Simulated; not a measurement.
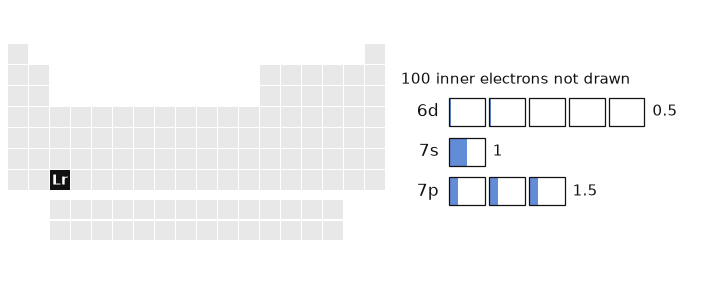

*Left, the place of lawrencium in the periodic table; right, the outer shells as the input fills them: a box for each of the 2l + 1 orbitals, shaded by the share of the shell that is filled, with the electron count at the right.*

**Atomic calculation, with input and output: Lr**

- system: the neutral lawrencium atom in the configuration [Rn] 5f14 6d0.5 7s1 7p1.5 (open shells shared over both j by 2j + 1).
- method: Dirac Kohn-Sham, LDA (Slater exchange, Perdew-Wang correlation), spin-unpolarised, spherical densities, finite nucleus (the in-house radial solver)

**Input file**
```
Z 103
configuration [Rn] 5f14 6d0.5 7s1 7p1.5
relativity Dirac
functional lda,pw
spin unpolarised
j_filling average
nucleus finite rms 5.9465 fm
c 137.035999084
```

Energies in input and log are in hartree, lengths in bohr (the nuclear radius in fm).

**The program's output**
```
1s1/2   1   2.0000       -5627.99298454
2s1/2   1   2.0000       -1099.60299785
2p1/2   1   2.0000       -1066.94521074
2p3/2   1   4.0000        -816.20957872
3s1/2   1   2.0000        -287.20618900
3p1/2   1   2.0000        -271.70779787
3p3/2   1   4.0000        -212.26393253
3d3/2   1   4.0000        -187.80137495
3d5/2   1   6.0000        -176.65022282
4s1/2   1   2.0000         -77.78802430
4p1/2   1   2.0000         -70.45771021
4p3/2   1   4.0000         -54.09921907
4d3/2   1   4.0000         -42.53002927
4d5/2   1   6.0000         -39.67901215
4f5/2   1   6.0000         -24.41926460
4f7/2   1   8.0000         -23.61319254
5s1/2   1   2.0000         -18.28527452
5p1/2   1   2.0000         -15.18080547
5p3/2   1   4.0000         -10.80715277
5d3/2   1   4.0000          -6.26587782
5d5/2   1   6.0000          -5.62610238
5f5/2   1   6.0000          -0.58882052
5f7/2   1   8.0000          -0.49102555
6s1/2   1   2.0000          -2.69399319
6p1/2   1   2.0000          -1.74523509
6p3/2   1   4.0000          -1.06481510
6d3/2   1   0.2000          -0.15062190
6d5/2   1   0.3000          -0.12043369
7s1/2   1   1.0000          -0.26076192
7p1/2   1   0.5000          -0.11700070
7p3/2   1   1.0000          -0.07402851
Etot -37708.18286757137
Ekin 49604.965390520265
Encl -100556.07719290772
Eh 13818.94636855974
Exc -576.0174337436567
err 1.5191099734372217e-09
it 16
```

**Orbitals**

```
orbital  occupation  energy (eV)  ⟨r⟩ (bohr)  outer maximum (bohr)
     1s           2    −153145.5     0.01144               0.00650
     2s           2     −29921.7     0.04707                0.0405
  2p1/2           2     −29033.1     0.03734                0.0277
  2p3/2           4     −22210.2     0.04919                0.0382
     3s           2      −7815.3      0.1234                 0.115
  3p1/2           2      −7393.5      0.1150                 0.106
  3p3/2           4      −5776.0      0.1361                 0.126
  3d3/2           4      −5110.3      0.1165                0.0961
  3d5/2           6      −4806.9      0.1225                 0.101
     4s           2      −2116.7      0.2658                 0.255
  4p1/2           2      −1917.3      0.2621                 0.250
  4p3/2           4      −1472.1      0.3020                 0.288
  4d3/2           4      −1157.3      0.2948                 0.275
  4d5/2           6      −1079.7      0.3061                 0.285
  4f5/2           6     −664.482      0.2873                 0.236
  4f7/2           8     −642.548      0.2927                 0.241
     5s           2     −497.568      0.5357                 0.515
  5p1/2           2     −413.091      0.5494                 0.524
  5p3/2           4     −294.078      0.6329                 0.600
  5d3/2           4     −170.503      0.6866                 0.631
  5d5/2           6     −153.094      0.7147                 0.654
     6s           2      −73.307       1.176                  1.07
  6p1/2           2      −47.490       1.301                  1.16
  6p3/2           4      −28.975       1.587                  1.38
  5f5/2           6      −16.023      0.9767                 0.756
  5f7/2           8      −13.361       1.012                 0.773
     7s           1       −7.096       3.292                  2.80
  6d3/2         0.2       −4.099       2.667                  1.94
  6d5/2         0.3       −3.277       2.928                  2.10
  7p1/2         0.5       −3.184       4.313                  3.55
  7p3/2           1       −2.014       5.367                  4.46
```

**Slater integrals of the outer shells (hartree)**

| integral | value |
| --- | --- |
| F0(7p3/2,7p3/2) | 0.1684 |
| F2(7p3/2,7p3/2) | 0.0901 |
| F0(7p3/2,7p1/2) | 0.1849 |
| F2(7p3/2,7p1/2) | 0.0947 |
| G0(7p3/2,7p1/2) | 0.1650 |
| G2(7p3/2,7p1/2) | 0.0896 |
| F0(7p3/2,6d5/2) | 0.2028 |
| F2(7p3/2,6d5/2) | 0.0756 |
| G1(7p3/2,6d5/2) | 0.0587 |
| G3(7p3/2,6d5/2) | 0.0400 |
| F0(7p3/2,6d3/2) | 0.2059 |
| F2(7p3/2,6d3/2) | 0.0707 |
| G1(7p3/2,6d3/2) | 0.0472 |
| G3(7p3/2,6d3/2) | 0.0335 |

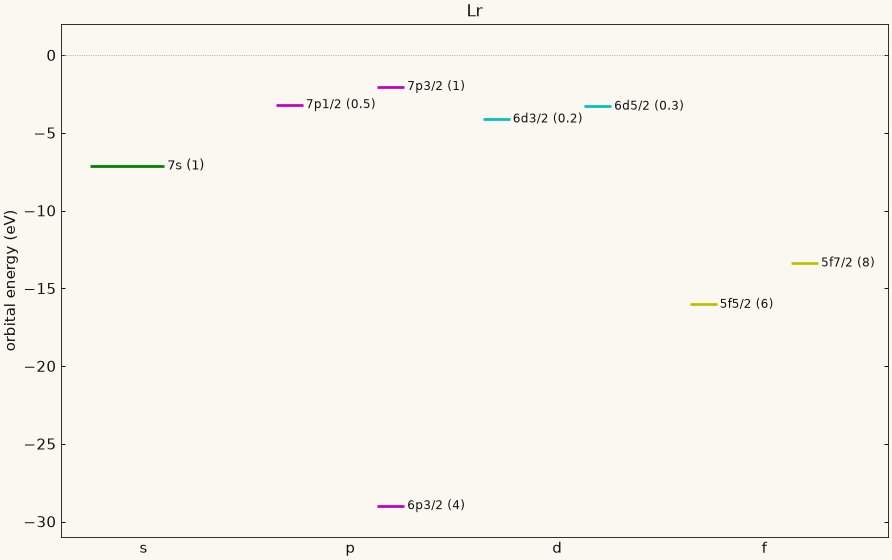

*The outer levels are drawn by angular momentum (occupations in brackets, the lower j at the left of each column).*

The highest occupied level is 7p3/2 at −2.01 eV. The highest 7 occupied levels, from the top down, are 7p3/2 (−2.01 eV), 7p1/2 (−3.18 eV), 6d5/2 (−3.28 eV), 6d3/2 (−4.10 eV), 7s (−7.10 eV), 5f7/2 (−13.4 eV), 5f5/2 (−16.0 eV). Spin-orbit splittings: 7p 1.17 eV, 6d 0.821 eV, 5f 2.66 eV.

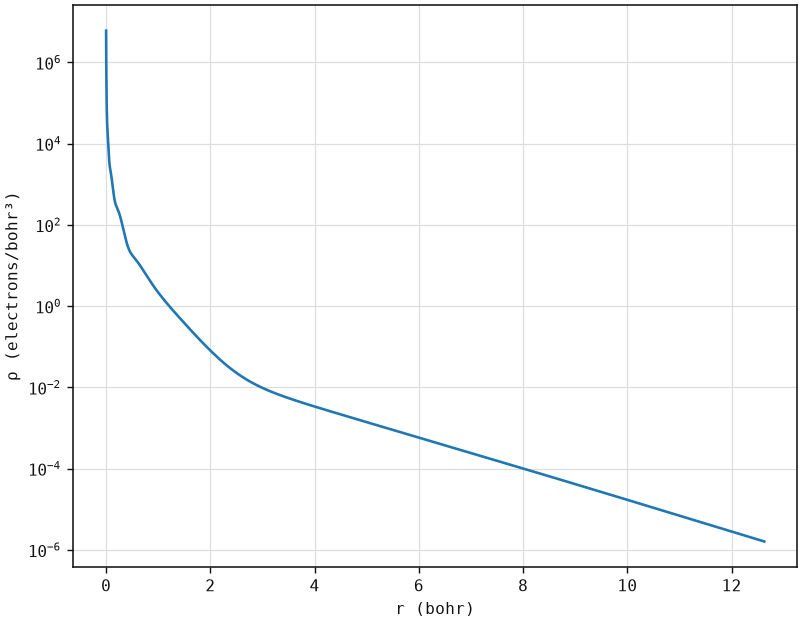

*The electron density ρ(r) on a logarithmic scale.*

The density falls from 6.1×10⁶ electrons/bohr³ at the inner end (r = 0.00049 bohr) to 0.001 at r = 5.38 bohr, a common measure of the size of an atom or ion. The highest occupied orbital, 7p3/2 (⟨r⟩ = 5.37 bohr, −2.01 eV), is also the most diffuse and sets the fall-off far out: over the last part drawn ln ρ falls by 0.90 per bohr, against 2√(−2ε) = 0.77 for the pure exponential. The steps in the slope mark the shells; the radial density has its minima at 0.015, 0.062, 0.17 and 0.50 bohr.

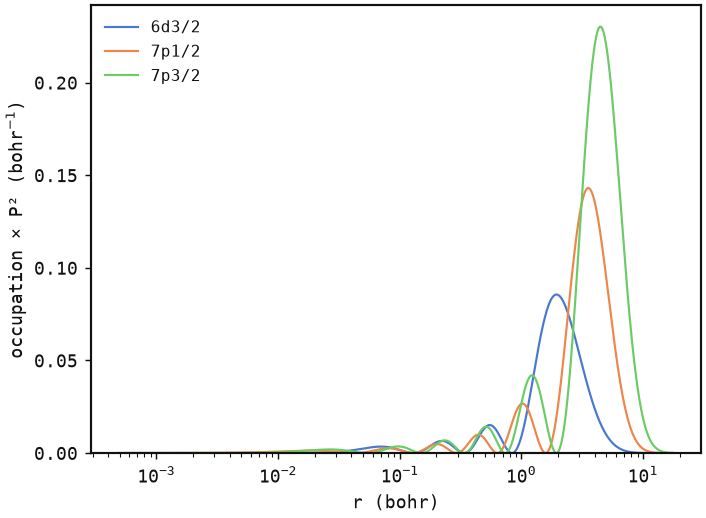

*The radial probability densities P² (large components) of 6d3/2, 7p1/2 and 7p3/2, each times its occupation.*

6d3/2: outer maximum at 1.94 bohr, ⟨r⟩ = 2.67 bohr, 3 nodes, eigenvalue −4.10 eV; 7p1/2: outer maximum at 3.55 bohr, ⟨r⟩ = 4.31 bohr, 5 nodes, eigenvalue −3.18 eV; 7p3/2: outer maximum at 4.46 bohr, ⟨r⟩ = 5.37 bohr, 5 nodes, eigenvalue −2.01 eV.

**Key numbers**

- outcome: converged
- total energy: −37708.1829 hartree
- kinetic energy: 49604.9654 hartree
- electron–nucleus energy: −100556.0772 hartree
- Hartree energy: 13818.9464 hartree
- exchange–correlation energy: −576.017434 hartree
- radius at density 0.001 e/bohr³: 5.38 bohr
- SCF iterations: 16
- hardware: 1 CPU thread, shared host

The run behind this needed 0.23 s of wall time on one thread (processor not recorded).
